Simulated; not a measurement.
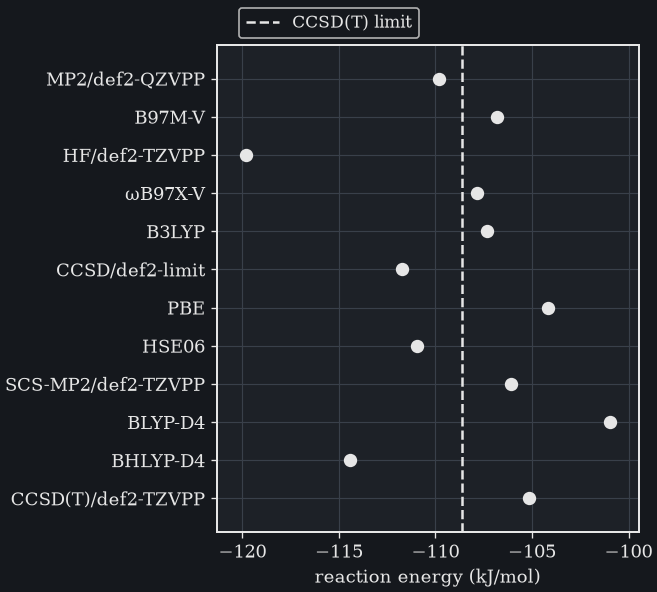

Electronic reaction energy of CH₅FOSeSi (OC(F)([SiH3])[SeH]) + CH₄ClFSi (C[SiH](F)Cl) → CH₄ClFSeSi (C[Si](F)(Cl)[SeH]) + CH₅FOSi (OC(F)[SiH3]) (SMILES in brackets) at several levels (functionals in def2-TZVPP unless a basis is named), isolated molecules at PBE0-D4 triple-zeta geometries, minima by their frequencies, no zero-point or thermal terms. The line is frozen-core CCSD(T) at the basis limit (MP2 extrapolated from triple and quadruple zeta, plus CCSD(T) less MP2 in a smaller set). No dispersion term is added to B3LYP, PBE and HSE06. The distance of MP2/def2-QZVPP, SCS-MP2/def2-TZVPP and CCSD(T)/def2-TZVPP to the limit includes basis error.

### What range do the values span, the line included?

From −119.8 kJ/mol (HF/def2-TZVPP) to −101.0 kJ/mol (BLYP-D4).

### Which level comes closest to the line (CCSD(T) limit), and which misses most?

Closest ωB97X-V (−107.9 kJ/mol), against −108.6 kJ/mol; farthest HF/def2-TZVPP (−119.8 kJ/mol).

Caveats: no scalar relativity up to krypton; outer-core shells are correlated without core-valence functions, which makes the correlated values less sure.
